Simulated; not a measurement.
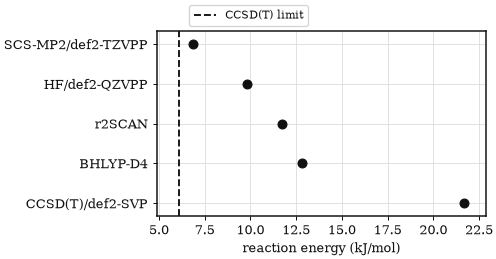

Electronic reaction energy of CH₄BFOS (OBC(F)S) + SbH₃ ([SbH3]) → BSbH₄O (O[BH][SbH2]) + CH₃FS (FCS) (SMILES in brackets) at several levels (functionals in def2-TZVPP unless a basis is named), isolated molecules at PBE0-D4 triple-zeta geometries, minima by their frequencies, no zero-point or thermal terms. The line is frozen-core CCSD(T) at the basis limit (MP2 extrapolated from triple and quadruple zeta, plus CCSD(T) less MP2 in a smaller set). No dispersion term is added to r2SCAN. The distance of SCS-MP2/def2-TZVPP and CCSD(T)/def2-SVP to the limit includes basis error. Core potentials past Kr.

**What do zero-point energy and temperature add?**

Zero-point change 9.9 kJ/mol; at 298.15 K and 1 bar the CCSD(T) limit plus thermal terms gives an enthalpy of reaction of 15.6 and a free energy of 9.0 kJ/mol (harmonic PBE0-D4 modes, ideal gas).

**Give the values.**

```tsv
level	kJ/mol	less CCSD(T) limit
SCS-MP2/def2-TZVPP	6.9	0.7
HF/def2-QZVPP	9.8	3.7
r2SCAN	11.7	5.6
BHLYP-D4	12.8	6.7
CCSD(T)/def2-SVP	21.7	15.5
CCSD(T) limit	6.1	0.0
```

Known limits of this run: outer-core shells are correlated without core-valence functions, which makes the correlated values less sure; spin-orbit coupling is left out, and with Sb it can shift these values; one conformer of each flexible molecule.
